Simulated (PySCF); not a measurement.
**CH11Al3N4: geometry relaxation**

CH11Al3N4, SMILES N#[C][AlH-]1[NH2+][AlH2-][NH2+][AlH2-][NH2+]1, computed with PBE0-D3(BJ)/def2-SVP geometry optimisation, gas phase (PySCF 2.14.0).

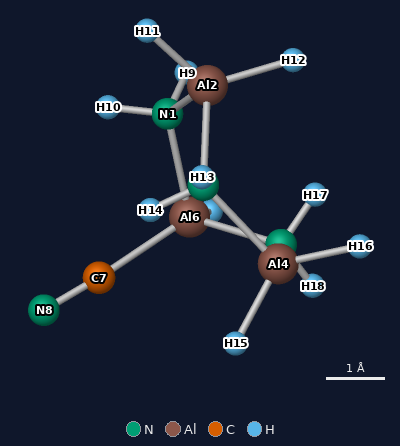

The starting structure (ball-and-stick view, seen at a tilt; atoms are numbered from 1 in the order of the input). Sticks mark near contacts. Bond lengths as drawn: Al–C 1.98 Å, Al–H 1.52 to 1.59 Å, Al–N 1.92 to 1.97 Å, C–N 1.14 Å and H–N 1.01 to 1.04 Å.

**Input**
```
{"job": {"xc": "PBE0", "basis": "def2-SVP", "d3": "d3bj", "grid": 2, "kind": "geom", "shake": 0.01}, "charge": 0, "multiplicity": 1}
N      0.374586     1.138018     1.351366
Al     1.775372    -0.089386     0.873196
N      0.729597    -1.497534     0.048333
Al    -0.010248    -1.237321    -1.707027
N     -0.522310     0.631981    -1.467396
Al    -1.214050     1.305257     0.206381
C     -2.442555    -0.021192     1.024376
N     -3.167791    -0.718409     1.565993
H      0.801449     2.084724     1.448418
H      0.028887     0.940034     2.304122
H      2.385768    -0.642196     2.195045
H      2.625598     0.686151    -0.186282
H      1.245838    -2.361446     0.069441
H     -0.094804    -1.661907     0.652754
H     -1.301690    -2.159633    -1.745684
H      1.024429    -1.228716    -2.822505
H      0.412374     1.081642    -1.559718
H     -1.072641     0.972552    -2.251433
H     -1.598728     2.775194     0.028825
```

The first line tells a small driver script what to run in PySCF; the rest is the geometry in Å.

Hardware: 1 CPU thread, shared host.

Run as:
```bash
OMP_NUM_THREADS=1 python <driver script> task.json out
```

**Log**
```
step   0  E = -990.17335707  max force = 0.036921
step   1  E = -990.18301351  max force = 0.004436
step   2  E = -990.18387320  max force = 0.001876
step   3  E = -990.18493051  max force = 0.003202
step   4  E = -990.18519226  max force = 0.002539
step   5  E = -990.18534889  max force = 0.000751
step   6  E = -990.18537847  max force = 0.000482
step   7  E = -990.18540161  max force = 0.000540
step   8  E = -990.18541532  max force = 0.000500
step   9  E = -990.18542770  max force = 0.000338
optimisation converged
```

**Trajectory as extended XYZ (Å, eV, eV/Å), 10 frames, from step=0 to step=9**
```
19
Properties=species:S:1:pos:R:3:forces:R:3 step=0 energy=-26943.98945
N     0.3746    1.1380    1.3514   -0.5086   1.1349   0.5129
Al    1.7754   -0.0894    0.8732   -0.0204  -0.2262   0.0330
N     0.7296   -1.4975    0.0483   -0.5586   0.5102   0.4457
Al   -0.0103   -1.2373   -1.7070   -1.0748  -0.1646   0.3826
N    -0.5223    0.6320   -1.4674    0.7489   0.2772   0.4056
Al   -1.2141    1.3053    0.2064    0.4438  -0.9367   0.1685
C    -2.4426   -0.0212    1.0244    1.7405   1.8986  -1.3794
N    -3.1678   -0.7184    1.5660   -1.5806  -1.6810   1.2286
H     0.8014    2.0847    1.4484   -0.2752  -0.6865  -0.1242
H     0.0289    0.9400    2.3041    0.1409  -0.0294  -0.2983
H     2.3858   -0.6422    2.1951    0.3138  -0.2157   0.4471
H     2.6256    0.6862   -0.1863    0.2439   0.1873  -0.4487
H     1.2458   -2.3615    0.0694    0.3594  -0.6786   0.0882
H    -0.0948   -1.6619    0.6528    0.3519  -0.1359  -0.1654
H    -1.3017   -2.1596   -1.7457   -0.1345  -0.0451  -0.1359
H     1.0244   -1.2287   -2.8225    0.8609  -0.0848  -0.7449
H     0.4124    1.0816   -1.5597   -0.6037   0.0074  -0.1776
H    -1.0726    0.9726   -2.2514   -0.0724   0.0893  -0.2407
H    -1.5987    2.7752    0.0288   -0.3753   0.7796   0.0029
19
Properties=species:S:1:pos:R:3:forces:R:3 step=1 energy=-26944.25221
N     0.3409    1.1856    1.3898    0.0432  -0.2281  -0.0527
Al    1.7657   -0.0974    0.8900    0.0564   0.0412   0.0621
N     0.6832   -1.5321    0.1222   -0.0191   0.0232  -0.0514
Al   -0.0634   -1.2266   -1.6720    0.0557   0.0346  -0.0399
N    -0.4671    0.7054   -1.4849    0.0310  -0.0535   0.0168
Al   -1.1822    1.3180    0.1990    0.0029   0.1746  -0.0895
C    -2.3596   -0.0872    0.9021   -0.1334   0.0530   0.0771
N    -3.0424   -0.8668    1.4290    0.0813  -0.0658  -0.0401
H     0.7553    2.1122    1.4846    0.1551   0.1400   0.0224
H     0.0270    0.9501    2.3350   -0.0957   0.0041   0.0074
H     2.4583   -0.6408    2.2302   -0.0146   0.0678  -0.0910
H     2.5901    0.6570   -0.2684   -0.0890  -0.0890   0.0515
H     1.2108   -2.4108    0.1261    0.0570   0.0866  -0.0475
H    -0.1032   -1.7261    0.7497   -0.0963  -0.0391   0.0459
H    -1.4156   -2.0633   -1.7956    0.0125   0.0835  -0.0476
H     1.0926   -1.3075   -2.7776   -0.0085  -0.0771   0.0981
H     0.4163    1.2026   -1.6314    0.1345  -0.0141  -0.0618
H    -1.0394    1.0033   -2.2802   -0.1120  -0.0442   0.0905
H    -1.6884    2.8228    0.0802   -0.0610  -0.0977   0.0497
19
Properties=species:S:1:pos:R:3:forces:R:3 step=2 energy=-26944.27560
N     0.3454    1.1919    1.3866    0.0543  -0.0053  -0.0016
Al    1.7578   -0.0981    0.8903   -0.0252  -0.0014   0.0362
N     0.6634   -1.5257    0.1294   -0.0949  -0.0001   0.0403
Al   -0.0614   -1.2196   -1.6694    0.0418   0.0227   0.0051
N    -0.4557    0.7108   -1.4844    0.0965   0.0281   0.0146
Al   -1.1815    1.3237    0.1974    0.0595   0.0621  -0.0657
C    -2.3423   -0.1000    0.9008   -0.0892   0.0808   0.0446
N    -3.0005   -0.9046    1.4211    0.0641  -0.0712  -0.0232
H     0.7728    2.1179    1.4814    0.0426  -0.0470   0.0157
H     0.0225    0.9599    2.3306   -0.0575   0.0285  -0.0130
H     2.4578   -0.6285    2.2230    0.0234   0.0269  -0.0131
H     2.5704    0.6322   -0.2795   -0.0182  -0.0194  -0.0220
H     1.1935   -2.4017    0.1313    0.0487   0.0304  -0.0259
H    -0.1291   -1.7183    0.7540    0.0083  -0.0308  -0.0204
H    -1.4249   -2.0264   -1.8166   -0.0261   0.0425  -0.0489
H     1.1125   -1.3354   -2.7461    0.0207  -0.0503   0.0446
H     0.4323    1.2035   -1.6386   -0.0132  -0.0430  -0.0451
H    -1.0398    1.0018   -2.2731   -0.0721  -0.0128   0.0479
H    -1.7144    2.8148    0.0895   -0.0636  -0.0407   0.0301
19
Properties=species:S:1:pos:R:3:forces:R:3 step=3 energy=-26944.30437
N     0.3540    1.2150    1.3795   -0.0241   0.1647   0.0545
Al    1.7320   -0.1034    0.8954   -0.1040  -0.0708  -0.0336
N     0.6076   -1.5185    0.1550   -0.0801  -0.0398   0.1069
Al   -0.0575   -1.2018   -1.6590   -0.0171  -0.0240   0.0597
N    -0.4301    0.7304   -1.4861    0.0418   0.0843   0.0070
Al   -1.1772    1.3406    0.1909    0.1584  -0.1034  -0.0269
C    -2.2810   -0.1336    0.8963   -0.0541   0.0833   0.0018
N    -2.8583   -1.0087    1.3982    0.0392  -0.0559   0.0046
H     0.8113    2.1290    1.4741   -0.0384  -0.1065   0.0030
H     0.0077    1.0002    2.3199    0.0046   0.0327  -0.0106
H     2.4593   -0.6028    2.2168    0.0493  -0.0197   0.0598
H     2.5213    0.5717   -0.3136    0.0568   0.0549  -0.0710
H     1.1455   -2.3888    0.1516    0.0170  -0.0345   0.0017
H    -0.1950   -1.7124    0.7681    0.0741  -0.0223  -0.0399
H    -1.4518   -1.9312   -1.8826   -0.0341  -0.0078  -0.0346
H     1.1637   -1.4007   -2.6609    0.0463   0.0059  -0.0332
H     0.4591    1.2144   -1.6630   -0.1010  -0.0002  -0.0215
H    -1.0426    1.0038   -2.2589    0.0091   0.0202  -0.0240
H    -1.7892    2.7951    0.1059   -0.0437   0.0388  -0.0037
19
Properties=species:S:1:pos:R:3:forces:R:3 step=4 energy=-26944.31150
N     0.3549    1.2285    1.3786   -0.0392   0.1306   0.0537
Al    1.7171   -0.1096    0.8998   -0.0674  -0.0578  -0.0455
N     0.5871   -1.5259    0.1677   -0.0380  -0.0344   0.0697
Al   -0.0556   -1.1976   -1.6535   -0.0205  -0.0217   0.0434
N    -0.4252    0.7391   -1.4896    0.0093   0.0569   0.0047
Al   -1.1732    1.3484    0.1867    0.1281  -0.0904  -0.0139
C    -2.2551   -0.1408    0.8985   -0.0492   0.0565  -0.0069
N    -2.7937   -1.0427    1.3963    0.0300  -0.0351   0.0072
H     0.8247    2.1354    1.4708   -0.0280  -0.0730  -0.0096
H     0.0000    1.0253    2.3184    0.0152   0.0191  -0.0053
H     2.4585   -0.5985    2.2202    0.0239  -0.0139   0.0337
H     2.5020    0.5519   -0.3248    0.0368   0.0365  -0.0293
H     1.1313   -2.3929    0.1601    0.0050  -0.0214  -0.0001
H    -0.2162   -1.7270    0.7760    0.0492  -0.0105  -0.0179
H    -1.4578   -1.9020   -1.9148   -0.0131  -0.0125  -0.0155
H     1.1842   -1.4141   -2.6310    0.0255   0.0186  -0.0264
H     0.4593    1.2252   -1.6777   -0.0675   0.0148  -0.0099
H    -1.0468    1.0050   -2.2581    0.0177   0.0079  -0.0245
H    -1.8167    2.7905    0.1042   -0.0177   0.0298  -0.0076
19
Properties=species:S:1:pos:R:3:forces:R:3 step=5 energy=-26944.31576
N     0.3537    1.2415    1.3799   -0.0386   0.0197   0.0285
Al    1.7019   -0.1177    0.9049   -0.0039  -0.0154  -0.0263
N     0.5756   -1.5399    0.1779   -0.0006  -0.0080   0.0018
Al   -0.0535   -1.1972   -1.6482   -0.0072  -0.0018   0.0052
N    -0.4272    0.7446   -1.4942   -0.0054   0.0045   0.0034
Al   -1.1676    1.3550    0.1823    0.0355  -0.0271   0.0020
C    -2.2395   -0.1382    0.9037   -0.0329   0.0158  -0.0103
N    -2.7460   -1.0585    1.4021    0.0209  -0.0103   0.0026
H     0.8351    2.1408    1.4659    0.0106  -0.0035  -0.0191
H    -0.0063    1.0515    2.3201    0.0112   0.0025   0.0010
H     2.4535   -0.6005    2.2259   -0.0083  -0.0018  -0.0021
H     2.4877    0.5415   -0.3269    0.0028   0.0031   0.0155
H     1.1285   -2.4019    0.1640   -0.0006   0.0039  -0.0057
H    -0.2253   -1.7530    0.7833    0.0028   0.0024   0.0100
H    -1.4561   -1.8925   -1.9399    0.0079  -0.0087   0.0059
H     1.2000   -1.4084   -2.6138   -0.0027   0.0159  -0.0013
H     0.4496    1.2375   -1.6929   -0.0046   0.0162  -0.0032
H    -1.0548    1.0027   -2.2609    0.0025  -0.0128  -0.0046
H    -1.8306    2.7908    0.0946    0.0109   0.0053  -0.0034
19
Properties=species:S:1:pos:R:3:forces:R:3 step=6 energy=-26944.31657
N     0.3529    1.2447    1.3806   -0.0248  -0.0120   0.0123
Al    1.6979   -0.1201    0.9069    0.0117   0.0001  -0.0079
N     0.5748   -1.5436    0.1793    0.0015   0.0023  -0.0137
Al   -0.0532   -1.1978   -1.6469   -0.0008   0.0037  -0.0045
N    -0.4306    0.7443   -1.4957    0.0037  -0.0069   0.0023
Al   -1.1656    1.3562    0.1812   -0.0018   0.0001   0.0079
C    -2.2384   -0.1355    0.9045   -0.0238   0.0052  -0.0080
N    -2.7365   -1.0597    1.4041    0.0163  -0.0052   0.0006
H     0.8384    2.1418    1.4619    0.0143   0.0081  -0.0162
H    -0.0065    1.0593    2.3218    0.0075   0.0020   0.0028
H     2.4478   -0.6037    2.2290   -0.0113  -0.0001  -0.0046
H     2.4871    0.5417   -0.3217   -0.0025  -0.0036   0.0147
H     1.1308   -2.4037    0.1629   -0.0004   0.0057  -0.0044
H    -0.2245   -1.7604    0.7851   -0.0046   0.0037   0.0097
H    -1.4524   -1.8989   -1.9407    0.0071  -0.0047   0.0061
H     1.2015   -1.3989   -2.6138   -0.0043   0.0078   0.0048
H     0.4431    1.2410   -1.6982    0.0050   0.0070  -0.0046
H    -1.0603    0.9983   -2.2621   -0.0056  -0.0130   0.0030
H    -1.8275    2.7930    0.0897    0.0129  -0.0001  -0.0001
19
Properties=species:S:1:pos:R:3:forces:R:3 step=7 energy=-26944.31719
N     0.3524    1.2480    1.3805   -0.0058  -0.0278  -0.0066
Al    1.6943   -0.1222    0.9100    0.0170   0.0094   0.0111
N     0.5743   -1.5453    0.1797    0.0024   0.0090  -0.0188
Al   -0.0526   -1.1981   -1.6462    0.0039   0.0040  -0.0069
N    -0.4356    0.7429   -1.4975    0.0114  -0.0104   0.0050
Al   -1.1644    1.3576    0.1802   -0.0260   0.0173   0.0114
C    -2.2377   -0.1333    0.9046   -0.0113   0.0007  -0.0048
N    -2.7248   -1.0629    1.4052    0.0082  -0.0027  -0.0005
H     0.8433    2.1428    1.4542    0.0070   0.0093  -0.0092
H    -0.0053    1.0689    2.3234    0.0047   0.0046   0.0043
H     2.4378   -0.6077    2.2347   -0.0085  -0.0005  -0.0006
H     2.4898    0.5414   -0.3127   -0.0019  -0.0044   0.0045
H     1.1330   -2.4035    0.1613   -0.0007   0.0014  -0.0007
H    -0.2241   -1.7649    0.7858   -0.0048   0.0022   0.0041
H    -1.4469   -1.9089   -1.9386    0.0016  -0.0003   0.0009
H     1.2026   -1.3873   -2.6143   -0.0008  -0.0014   0.0054
H     0.4343    1.2439   -1.7057    0.0044  -0.0022  -0.0076
H    -1.0698    0.9906   -2.2622   -0.0098  -0.0065   0.0067
H    -1.8219    2.7963    0.0853    0.0088  -0.0015   0.0024
19
Properties=species:S:1:pos:R:3:forces:R:3 step=8 energy=-26944.31757
N     0.3523    1.2502    1.3792    0.0057  -0.0257  -0.0162
Al    1.6928   -0.1233    0.9133    0.0126   0.0097   0.0169
N     0.5747   -1.5451    0.1792    0.0030   0.0091  -0.0143
Al   -0.0514   -1.1983   -1.6463    0.0047   0.0010  -0.0036
N    -0.4404    0.7412   -1.4986    0.0113  -0.0081   0.0090
Al   -1.1651    1.3589    0.1801   -0.0251   0.0163   0.0096
C    -2.2380   -0.1323    0.9048   -0.0016   0.0003  -0.0021
N    -2.7158   -1.0665    1.4056    0.0016  -0.0013  -0.0012
H     0.8471    2.1437    1.4459   -0.0022   0.0060  -0.0035
H    -0.0030    1.0772    2.3240    0.0035   0.0062   0.0044
H     2.4286   -0.6102    2.2415   -0.0049  -0.0012   0.0029
H     2.4947    0.5397   -0.3046    0.0005  -0.0023  -0.0026
H     1.1345   -2.4024    0.1603   -0.0017  -0.0023   0.0015
H    -0.2238   -1.7657    0.7851   -0.0020   0.0003   0.0001
H    -1.4419   -1.9166   -1.9374   -0.0019   0.0021  -0.0037
H     1.2046   -1.3799   -2.6145    0.0020  -0.0049   0.0030
H     0.4264    1.2452   -1.7127   -0.0001  -0.0040  -0.0087
H    -1.0795    0.9832   -2.2610   -0.0086  -0.0006   0.0056
H    -1.8181    2.7993    0.0838    0.0032  -0.0005   0.0027
19
Properties=species:S:1:pos:R:3:forces:R:3 step=9 energy=-26944.31790
N     0.3529    1.2527    1.3761    0.0121  -0.0139  -0.0174
Al    1.6926   -0.1241    0.9179    0.0037   0.0051   0.0126
N     0.5758   -1.5441    0.1785    0.0027   0.0049  -0.0047
Al   -0.0491   -1.1985   -1.6468    0.0034  -0.0024   0.0019
N    -0.4465    0.7389   -1.4992    0.0069  -0.0028   0.0101
Al   -1.1673    1.3602    0.1805   -0.0111   0.0066   0.0038
C    -2.2386   -0.1320    0.9054    0.0069  -0.0001   0.0016
N    -2.7061   -1.0715    1.4060   -0.0050   0.0004  -0.0021
H     0.8507    2.1453    1.4343   -0.0099   0.0022   0.0009
H     0.0009    1.0873    2.3236    0.0025   0.0057   0.0035
H     2.4178   -0.6118    2.2514   -0.0016  -0.0016   0.0045
H     2.5027    0.5361   -0.2956    0.0026   0.0002  -0.0055
H     1.1359   -2.4012    0.1600   -0.0024  -0.0043   0.0020
H    -0.2234   -1.7650    0.7833    0.0014  -0.0010  -0.0020
H    -1.4360   -1.9235   -1.9381   -0.0031   0.0028  -0.0065
H     1.2083   -1.3738   -2.6140    0.0030  -0.0047   0.0000
H     0.4163    1.2464   -1.7212   -0.0051  -0.0012  -0.0070
H    -1.0920    0.9746   -2.2582   -0.0045   0.0032   0.0022
H    -1.8161    2.8022    0.0838   -0.0026   0.0008   0.0019
```

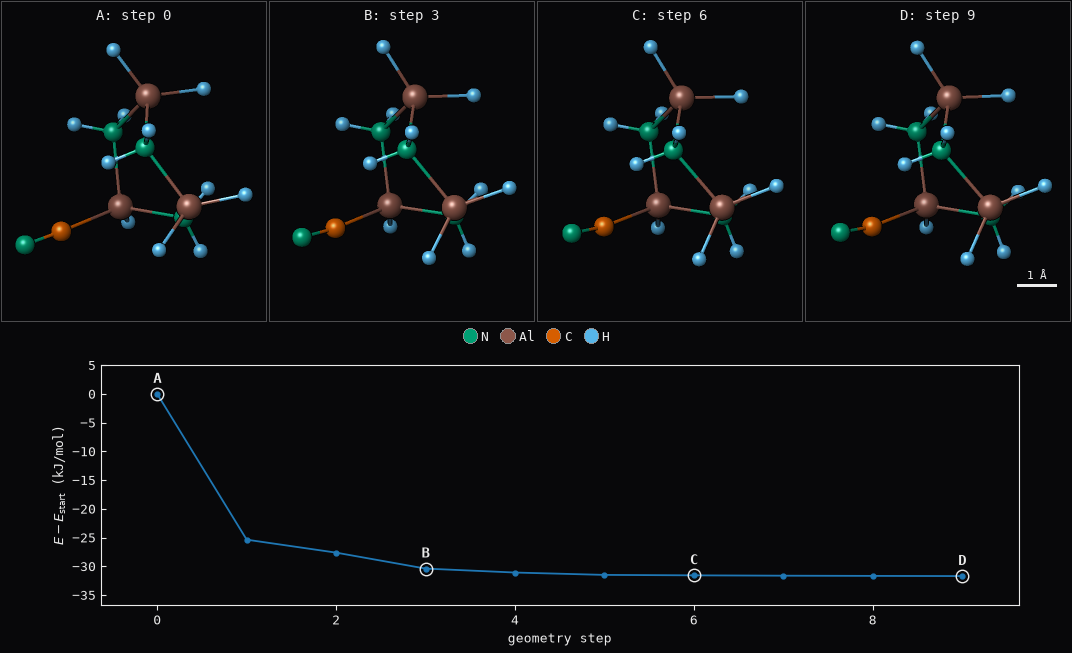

Frames of the relaxation (ball-and-stick view, seen at a tilt) above the curves, on which the letters mark them (steps are counted from 0).

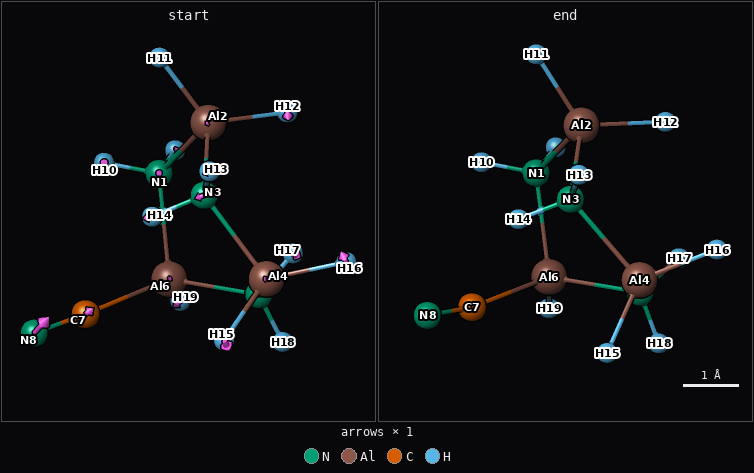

Before (left) and after (right) the relaxation, at one scale (ball-and-stick view, seen at a tilt). The pink arrows give the displacements, at true length. After 9 geometry steps the energy has fallen by 31.7 kJ/mol. The largest force component goes from 1.9 to 0.017 eV/Å. The largest move after the best rigid fit is that of N8, 0.59 Å. Largest moves by element: N 0.59 Å, H 0.34 Å, C 0.25 Å, Al 0.09 Å. Distances before and after: Al4–H16 1.521 → 1.596 Å, Al6–H19 1.530 → 1.584 Å, N1–Al2 1.923 → 1.975 Å, N3–Al4 1.923 → 1.960 Å. Among the angles that change: Al4–N5–H17 99.6° → 107.4°, N3–Al4–H16 114.1° → 107.1°, N3–Al4–H15 104.9° → 111.6°. (Atoms are counted from 1 in the order of the input.)

**Key numbers**

| quantity | value |
| --- | --- |
| outcome | converged |
| total energy | −990.185428 hartree |
| dipole moment | 3.73 D |
| point group | C1 |
| wall time | 2.6 min |
| peak memory | 0.94 GiB |

Hardware: one thread of AMD EPYC 9R45. The machine was shared with other jobs.
